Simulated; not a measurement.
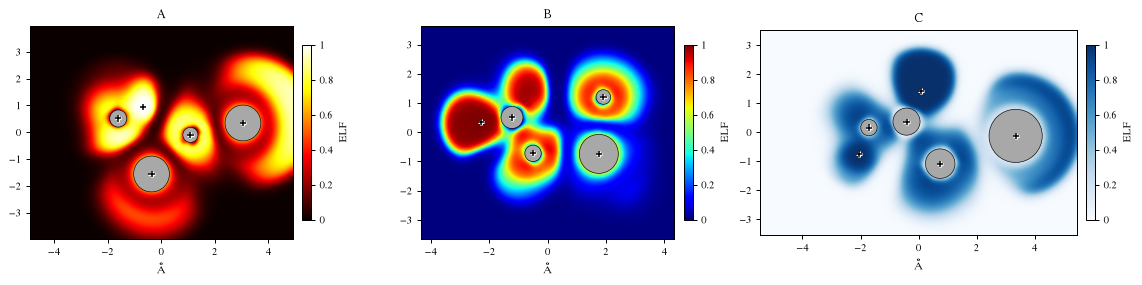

The ELF of 3 systems, each on a plane through atoms (crosses mark nuclei in the plane; grey discs cover the cores).

Computed with isolated molecule in a Gaussian basis; Kohn-Sham density functional theory, functional PBE0.

System 1: H4In2NO (SMILES [NH3]->[InH][O][In]) (doublet), the plane of atoms In1, O4 and In2. Geometry: PBE0-D3(BJ)/def2-SVP; core potentials replace the inner electrons of In.

```xyz
8

In   -3.1090    1.4154   -2.0725
In   -3.4695    2.1920    1.7379
N    -1.2688   -0.0990   -1.6655
O    -2.8397    1.4838   -0.0344
H    -0.3280    0.1514   -1.9647
H    -1.3839   -1.1060   -1.7599
H    -1.4012    0.1704   -0.6793
H    -2.2700    2.6991   -2.9849
```

System 2: BClGaH2O (charge +1), the molecular plane. Geometry: B3LYP-D3(BJ)/6-311G**.

| atom | x (Å) | y (Å) | z (Å) |
| --- | --- | --- | --- |
| B | 1.0956 | -0.6905 | 0.0640 |
| Cl | -0.4032 | 0.4003 | 0.1557 |
| Ga | -1.2930 | 0.4548 | 2.7780 |
| O | 1.6986 | -0.8706 | -1.0860 |
| H | 1.4383 | -1.1809 | 1.0801 |
| H | 1.3675 | -0.4394 | -1.8843 |

System 3: CH4F3InO (SMILES C[OH+][In-]([F])([F])[F]), the plane of atoms F2, In5 and O6. Geometry: PBE0-D4/def2-SVP; core potentials replace the inner electrons of In.

```xyz
10

C     0.5405   -1.2738    0.5841
F    -2.2232   -0.0193   -0.4551
F    -0.4117    1.7020   -2.7436
F    -0.2251    2.4384    0.5663
In   -0.8084    1.2530   -0.8969
O     0.8159    0.0300    0.0710
H     1.3695   -1.6019    1.2274
H     0.4684   -1.9502   -0.2762
H    -0.4121   -1.2955    1.1337
H     0.9692    0.6663    0.7922
```

Question: Match each panel to its system.

Answer: Panel A is system 1, H4In2NO: the plane holds In, N, O and H. In–O (2.01 Å): the ELF peaks at about 0.85 in the valence shell of O, 0.6 Å from its nucleus, and drops to about 0.15 between the two atoms. Panel B is system 3, CH4F3InO: the plane holds C, F, In, O and H. C–O (1.43 Å): the ELF peaks at about 0.90 between the atoms (a shared but strongly polarised pair). Panel C is system 2, BClGaH2O: the plane holds B, Cl, Ga, O and H. B–O (1.31 Å): the ELF peaks at about 0.85 between the atoms: a polar covalent bond.

Timing: 3 timed runs behind this (inputs of 6 to 10 atoms) took 6.6 to 18 s of wall time each, on 2 threads of Intel Xeon Platinum 8259CL (Skylake/Cascade Lake) or Intel Xeon Platinum 8488C (Sapphire Rapids). Launch command of the longest: `dft run input.yaml --threads 2 --pin off --max-ram 4350MiB --events-out events.jsonl --progress --plain --runs-dir runs`. The hosts were shared, so the times are rough. The program was a development build.
